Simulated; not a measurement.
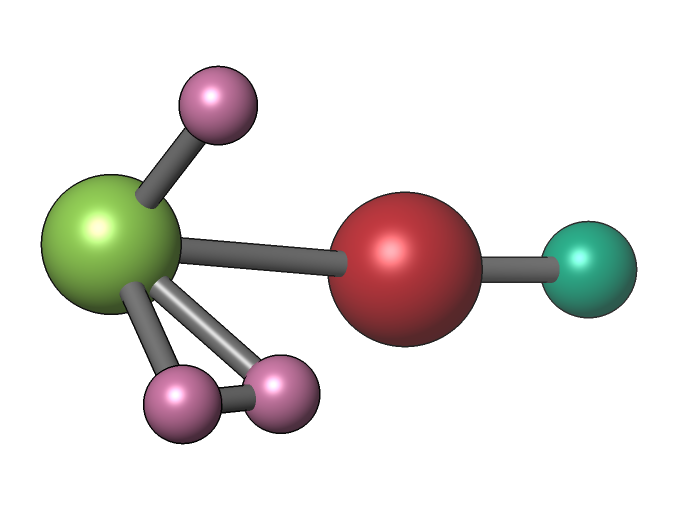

A ball-and-stick model of a molecule. Colours: fluorine teal, magnesium red, germanium green, hydrogen pink.

The geometry was computed by an optimisation with PBE0-D4/def2-TZVP. No frequency run is at hand to confirm it as a minimum.

Question: Which formula does it have?

Answer: FGeH₃Mg, 6 atoms: 1 fluorine, 1 germanium, 3 hydrogen and 1 magnesium.

Question: Count the bonded pairs by element.

Answer: 3 Ge–H, 1 F–Mg, 1 Ge–Mg, 1 H–H. Sticks follow a distance rule.

More results for the same structure follow; atom numbers are the same in all pictures, views and colours differ.

## Shape

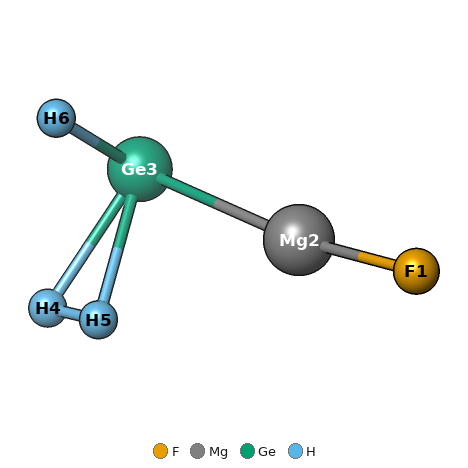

Numbered structure. No frequency run is at hand to confirm it as a minimum.

List the bonds and their lengths.

| bond | length (Å) |
| --- | --- |
| F1–Mg2 | 1.759 |
| Mg2–Ge3 | 2.631 |
| Ge3–H4 | 1.783 |
| Ge3–H5 | 1.856 |
| Ge3–H6 | 1.595 |
| H4–H5 | 0.873 |

## Dipole moment

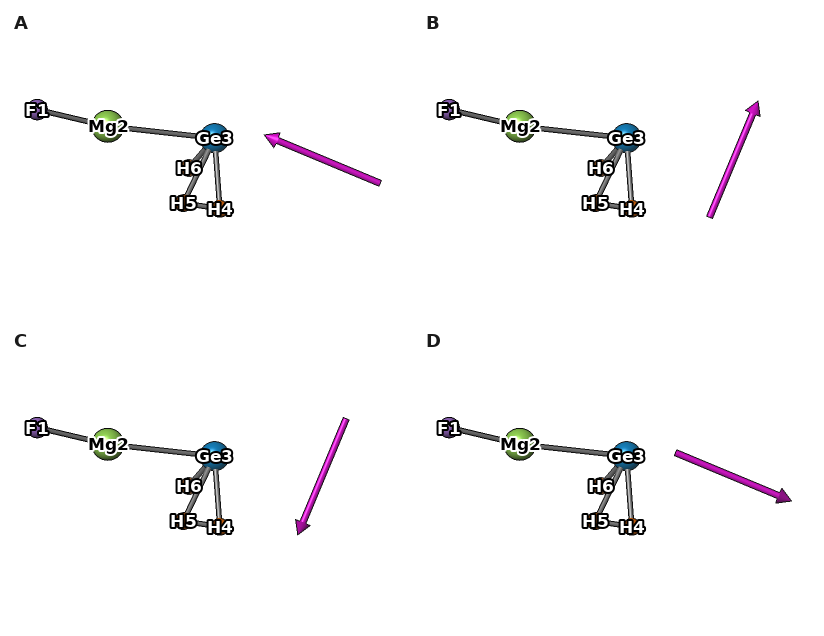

The same molecule four times, each with an arrow. No frequency run is at hand to confirm it as a minimum. Properties computed with RKS PBE0-D4/def2-TZVP.

Question: Which arrow points along the dipole moment, from the negative to the positive end?

Answer: D. The dipole moment is 2.35 D; it points from the side of F1 to the side of H4 (the outermost atoms at the two ends).

## Charges

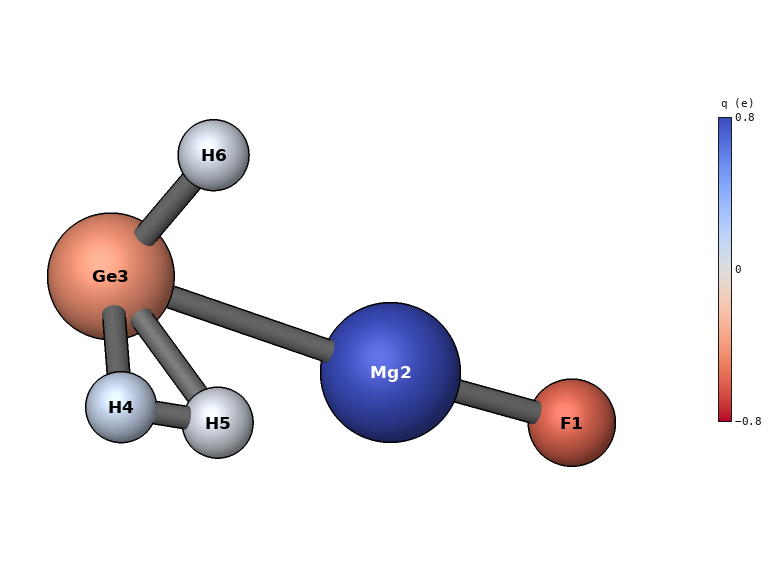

Atoms are coloured by their Mulliken charges. No frequency run is at hand to confirm it as a minimum. Properties computed with RKS PBE0-D4/def2-TZVP.

List the Mulliken charges.

```
atom  value (e)
  F1      −0.58
 Mg2       0.79
 Ge3      −0.43
  H4       0.11
  H5       0.04
  H6       0.06
```

## Electronic properties

No frequency run is at hand to confirm it as a minimum. Method: RKS PBE0-D4/def2-TZVPP.

What does the calculation give?

- HOMO energy (Kohn–Sham orbital): −6.67 eV
- LUMO energy (Kohn–Sham orbital): −1.29 eV
- HOMO–LUMO gap: 5.38 eV

Mulliken values depend strongly on the basis set and can even reverse the polarity of a bond.

Wall-clock times with 6 atoms in the input: PBE0-D4/def2-TZVPP, 2.3 s; PBE0-D4/def2-TZVP, 22 s. They ran on 2 threads of Arm Neoverse V1. Launch command: `dft run in.yaml --threads 2 --pin off --events-out ev --progress --plain --max-ram 4352MiB`. This isn't a like-for-like benchmark. The hosts were shared, so the times are rough. The program was a development build.
